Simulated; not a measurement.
Cl$_{2}$GaH···H$_{2}$O

```xyz
7

Ga    0.1041    0.2922   -0.1232
H     0.0705    0.1448    1.4397
Cl    1.9030    0.7353   -1.2148
Cl   -1.7342    0.2316   -1.2535
O     0.1218   -2.4768    0.9624
H    -0.7994   -2.7574    0.7943
H     0.0066   -1.7174    1.5926
```

Not at a stationary point (largest force 0.8 eV/Å).

Theory: RKS PBE/def2-SVP.

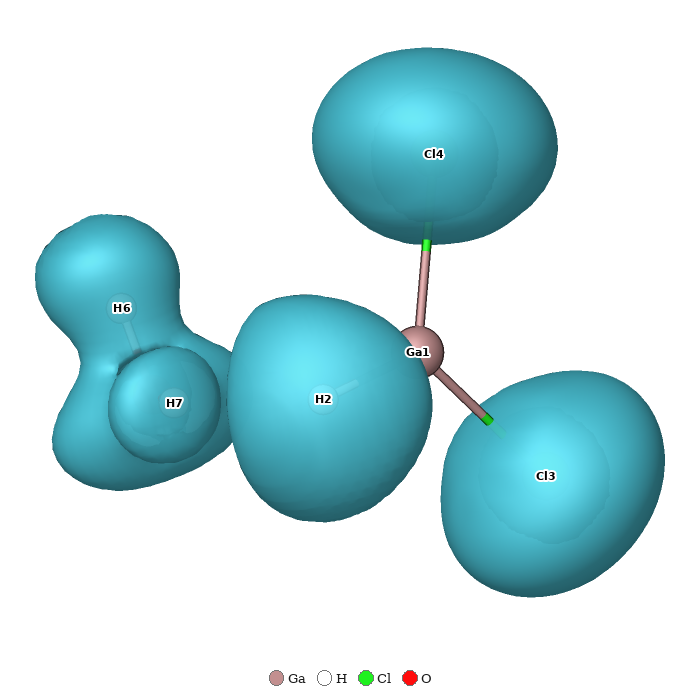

Figure 1. Isosurface of the electron localisation function at 0.75 (cyan), seen across its widest extent. Only the valence region is drawn (cores and ρ < 0.01 e/Å³ removed).

**Where are the electrons localised?**

At this value the surface marks out one region around a hydrogen nucleus, two regions wrapped around Cl (the valence shell of each) and one joined region spread over several atoms (H, O), in which their bonds and any lone pairs are merged. Profiles from the grid: Ga1···H7 (2.64 Å): the ELF dips to about 0.10 between them. Ga–Cl (2.15 Å): the ELF peaks at about 0.80 in the valence shell of Cl, 0.8 Å from its nucleus, and is about 0.55 at the midpoint.

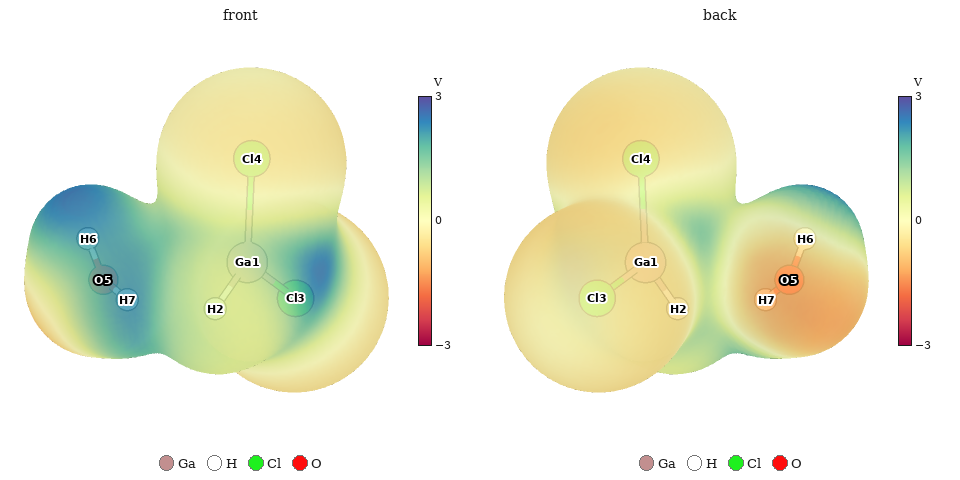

Figure 2. The molecular electrostatic potential painted on the density surface at 0.002 e/bohr³, seen from the front and from behind; the colour scale runs from red (negative) to blue (positive).

**Which sites attract a positive test charge, and which a negative one?**

A positive charge is drawn to the negative regions and a negative charge to the positive ones. The most negative region (about −1.3 V) lies over O5, the most positive (about +2.5 V) over Ga1 and H6. O5 is a likely acceptor of a hydrogen bond.

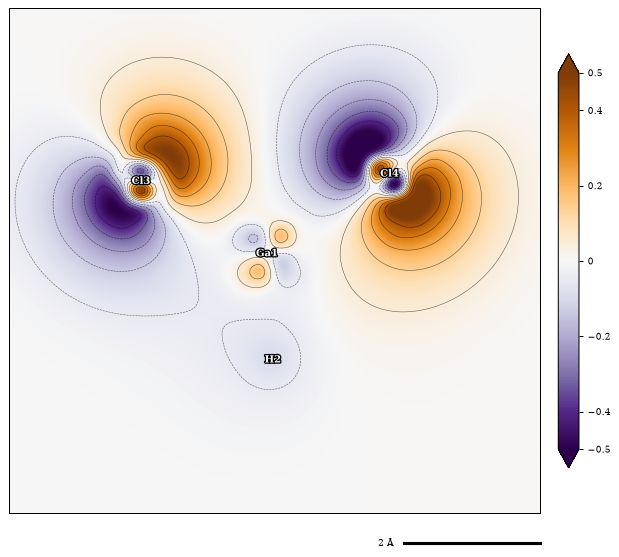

Figure 3. The HOMO−1 on the plane of atoms H2, Ga1 and Cl4 (values in Å⁻³ᐟ²; the overall sign is arbitrary).

**Where does this orbital lie, and at what energy?**

It lies mainly on Cl4 (about 50 %) and Cl3 (about 40 %); largely a combination of lone pairs on Cl4 and Cl3. Its energy is −7.50 eV.

Time and hardware: the PBE/def2-SVP relaxation behind this (7 atoms in its input) took 36 s (wall time) on 2 threads of Arm Neoverse N1, with a peak memory of 0.14 GiB. Command: `dft run input.yaml --threads 2 --pin off --max-ram 3072MiB --backend cpu --events-out ev --progress --plain --runs-dir out`. The host was shared, so the time is rough. The program was a development build.
